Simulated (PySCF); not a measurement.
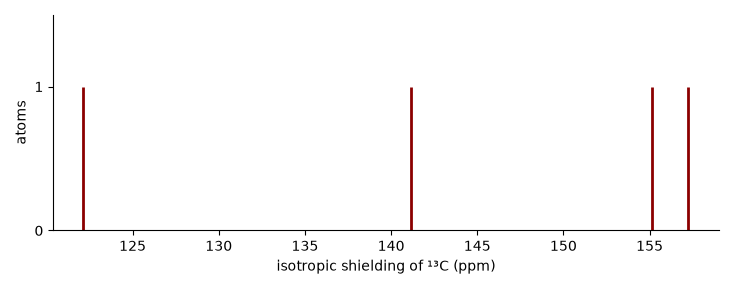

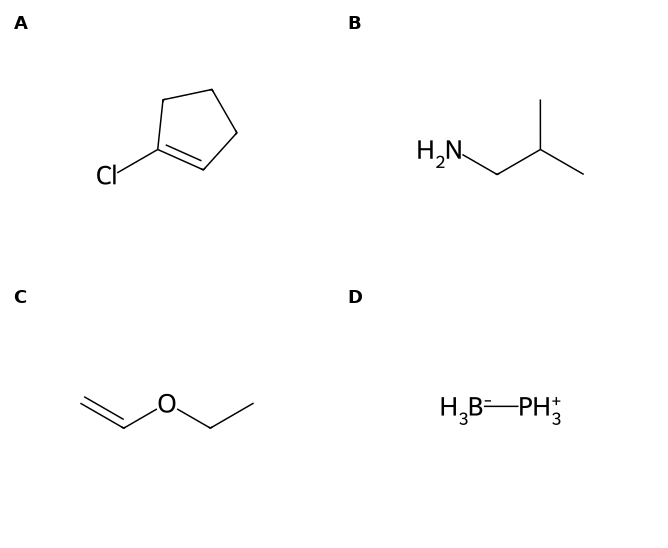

The sticks are computed shieldings of one of the molecules, for one fixed geometry (PBE0-D3(BJ)/def2-SVP) with near-equal lines merged to their mean. Low shielding means a high chemical shift. Method: GIAO B3LYP/pcSseg-2 NMR shielding, non-relativistic, gas phase (PySCF 2.14.0).

> Match the spectrum to a structure.

B, `CC(C)CN`. Its 4 C atoms give lines at 122.1, 141.1, 155.1, 157.2 ppm.

Run times: 4 timed runs behind this (B3LYP/pcSseg-2 NMR shielding; inputs of 8 to 16 atoms) took 5.8 to 46 s of wall time each, on one thread (processor not recorded).
